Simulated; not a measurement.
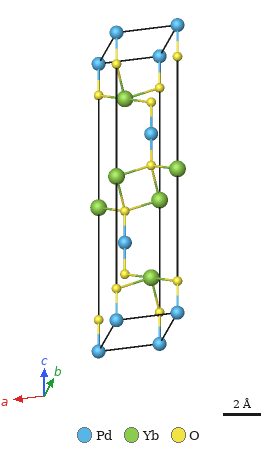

Starting structure of solid YbPdO2 (built on the delafossite type). Style: ball-and-stick. Shown: the conventional cell (3 times the calculation's cell), from a free direction. Lengths and directions refer to the drawn axes.

Case: volume × 1.020.

Computed with DFT PBE+U, scalar-relativistic, plane waves, PAW.

Input
```yaml
crystal:
  lattice:
    - [1.7202361868, 0.9931788255, 6.157539082]
    - [-1.7202361868, 0.9931788255, 6.157539082]
    - [0.0, -1.986357651, 6.157539082]
  atoms:
    - { symbol: Pd, position: [0.0, 0.0, 0.0], spin: 0.05 }
    - { symbol: Yb, position: [0.5, 0.5, 0.5] }
    - { symbol: O, position: [0.1097376754, 0.1097376754, 0.1097376754] }
    - { symbol: O, position: [0.8902623246, 0.8902623246, 0.8902623246] }
basis:
  ecutwfc: 420
  ecutrho_ratio: 4
kpoints:
  mp_grid: { grid: [10, 10, 10] }
hamiltonian:
  xc: pbe
  hubbard:
    sites:
      - { species: Yb, l: f, u_eff: 6.0, starting_ns: start.occupation_matrices }
    ns_hold: { iters: 6 }
scf:
  occupations: { method: gaussian, width: 0.05 }
  lower_state_search: "off"
output:
  forces: true
  stress: true
  eigenvalues: true
  populations: true
magnetization:
  spin_polarized: true
relax:
  f_tol: 0.01
  max_steps: 40
  cell: { stress_tol: 0.1, fix: [volume] }
```

Command:
```bash
dft run input.yaml --threads 2 --pin off --max-ram 2662MiB --backend cpu --events-out ev --progress --plain --runs-dir out
```

Predict the outcome.

Answer. The energy falls by 0.3 meV per atom in 2 accepted moves (3 points after the start). Largest force component: 0.023 eV/Å at the start, 0.0075 eV/Å at the end. The pressure goes from −2.45 to −2.23 GPa. The SCF was repeated once at an unchanged geometry on a basis and grid sized afresh for the cell, which shifted the energy by less than 0.05 meV per atom at most. The largest moves relative to the cell, 0.005 Å, are those of O3 and O4. O3 goes along +c. Yb and Pd stay in place. The drawn cell changes at constant volume: a = b 3.440 → 3.448 Å (+0.2 %), c 18.473 → 18.391 Å (−0.4 %). Some distances before and after: Yb2–Yb2 3.440 → 3.448 Å. The space group stays R-3m (No. 166). The run took 96 s on 2 threads of Arm Neoverse V2, on a shared host, peak memory 0.8 GiB.

Step by step:

```json
{"step": "0", "E − E(0), meV/atom": "0.00", "largest force component, eV/Å": "0.0227", "pressure, GPa": "-2.45", "note": ""}
{"step": "1", "E − E(0), meV/atom": "-0.15", "largest force component, eV/Å": "0.0732", "pressure, GPa": "-2.13", "note": ""}
{"step": "2", "E − E(0), meV/atom": "-0.25", "largest force component, eV/Å": "0.0075", "pressure, GPa": "-2.23", "note": ""}
{"step": "3", "E − E(0), meV/atom": "-0.26", "largest force component, eV/Å": "0.0075", "pressure, GPa": "-2.23", "note": "same geometry, new basis"}
```

The structure at the end:

```
Pd Yb O
1.0
     1.72403    0.99537    6.13048
    -1.72403    0.99537    6.13048
     0.00000   -1.99074    6.13048
Pd Yb O
1 1 2
Direct
  0.00000 0.00000 0.00000
  0.50000 0.50000 0.50000
  0.11004 0.11004 0.11004
  0.88996 0.88996 0.88996
```
